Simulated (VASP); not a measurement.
# blue phosphorene: electron bands

Blue phosphorene, with a = 3.260 Å in the plane. The bands below were computed with r²SCAN in VASP (a plane-wave cutoff of 350 eV and 12 × 12 × 1 k-points). Dots are the computed points. Zero is the top of the valence band.

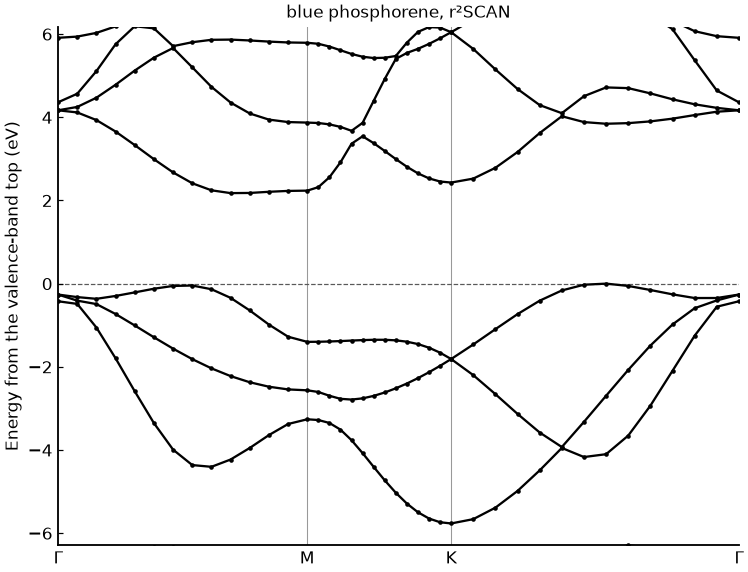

## Read from the plot

1. Where on the path does the valence band peak?
2. Where is the bottom of the conduction band?
3. Is the gap on this path direct, and how large is it?

## Answers

1. Between Γ and K (about 46 % of the way from Γ).
2. Between M and Γ (about 31 % of the way from M).
3. Indirect, 2.18 eV; the smallest vertical gap is 2.38 eV.

The run (VASP, SCF and bands, r2SCAN+rVV10, P, 2 atoms, k-mesh 12×12×1, cutoff 350 eV) took 19 s on 4 MPI ranks of Intel Xeon 6975P-C (Granite Rapids), shared host.
